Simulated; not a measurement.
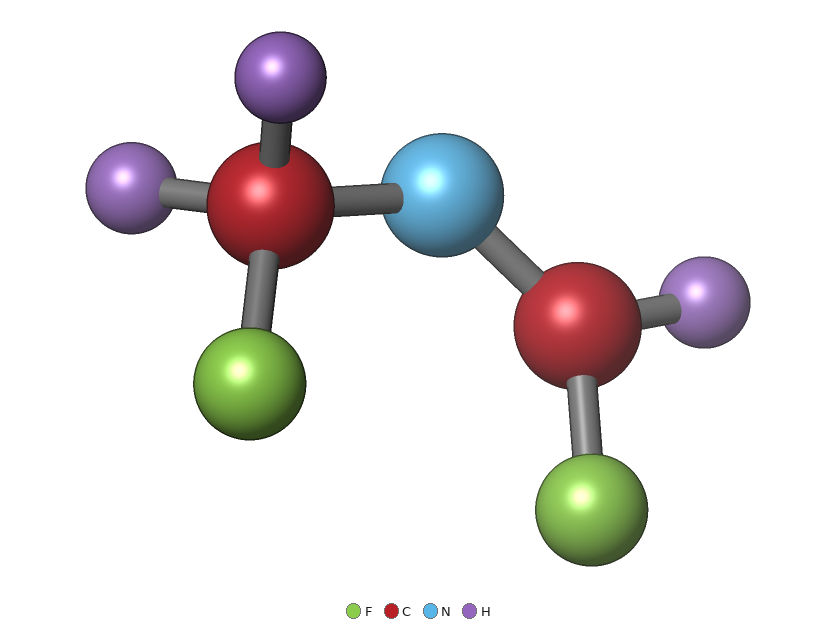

The picture shows the input geometry.

Input:

```yaml
crystal:
  periodic: [false, false, false]
  atoms:
    - {symbol: F, position_ang: [-1.097979, 1.596840, -0.144360]}
    - {symbol: C, position_ang: [-0.739461, 0.729550, 0.805742]}
    - {symbol: N, position_ang: [0.001889, -0.254266, 0.669252]}
    - {symbol: C, position_ang: [0.648218, -0.708128, -0.497650]}
    - {symbol: F, position_ang: [0.433389, 0.032233, -1.641004]}
    - {symbol: H, position_ang: [-1.190591, 0.992976, 1.758878]}
    - {symbol: H, position_ang: [0.310433, -1.729706, -0.698321]}
    - {symbol: H, position_ang: [1.726201, -0.716498, -0.308237]}
basis:
  gaussian: {orbitals: "6-31G*"}
hamiltonian: {xc: {name: BLYP}}
md: {timestep: 0.5 fs, n_steps: 50, ensemble: nvt_langevin, temperature: 1500, initial_velocities: maxwell_boltzmann, friction: 0.01, seed: 891}
```

It was started with:

```sh
dft run in.yaml --threads 2 --pin off --events-out ev --progress --plain --max-ram 4352MiB
```

Result (its end):

```
mean field -9043.04304653 eV, -332.3257023652 hartree, gradient 1.5e-5 eV, S^2 0.000000; 0 other end points of the search recorded, 0 dependent functions left out
the calculation of the forces begins
reference -9043.04325805 eV, -332.3257101384 hartree; 20, 20 occupied and 61, 61 virtual orbitals, 894 factors
894 factors; their error is unknown
mean field -9043.04304653 eV, -332.3257023652 hartree, gradient 1.5e-5 eV, S^2 0.000000; 1 other end points of the search recorded, 0 dependent functions left out
the calculation of the forces begins
reference -9043.04325805 eV, -332.3257101384 hartree; 20, 20 occupied and 61, 61 virtual orbitals, 894 factors
md step    50: t =    25.00 fs  T =  1117.5 K  F+E_penalty+E_count = -9043.04304653 eV  E_kin = 1.155563 eV  (50 SCF iters)
Total energy: -9043.04325805 eV, -332.3257101384 hartree
Atom 0 at    -1.237869     1.442855    -0.219380 Å, force    -0.636661     0.692973     0.851744 eV/Å
Atom 1 at    -0.860206     0.723818     0.902669 Å, force    -0.144351     0.765249    -2.005754 eV/Å
Atom 2 at    -0.101442    -0.247185     0.749723 Å, force     1.859866    -2.323952    -1.700872 eV/Å
Atom 3 at     0.485763    -0.662275    -0.659231 Å, force     0.388786    -1.726877     0.544036 eV/Å
Atom 4 at     0.598446     0.280836    -1.716332 Å, force    -0.352048    -0.445165     1.192944 eV/Å
Atom 5 at    -1.239004     1.077688     1.854807 Å, force    -0.311106     0.250449     0.150759 eV/Å
Atom 6 at    -0.079417    -1.632207    -1.121728 Å, force     0.762445     2.121536     1.347382 eV/Å
Atom 7 at     1.564035    -1.018450    -0.391750 Å, force    -1.566932     0.665785    -0.380240 eV/Å
Dipole moment:    -0.071568    -0.110665     0.226817 e Å
```

The calculation finished and met its thresholds.

Cost: the run behind this (8 atoms in its input) took 39 s (wall time) on 2 threads of AMD EPYC 9B14. The host was shared with other jobs. The program was a development build.
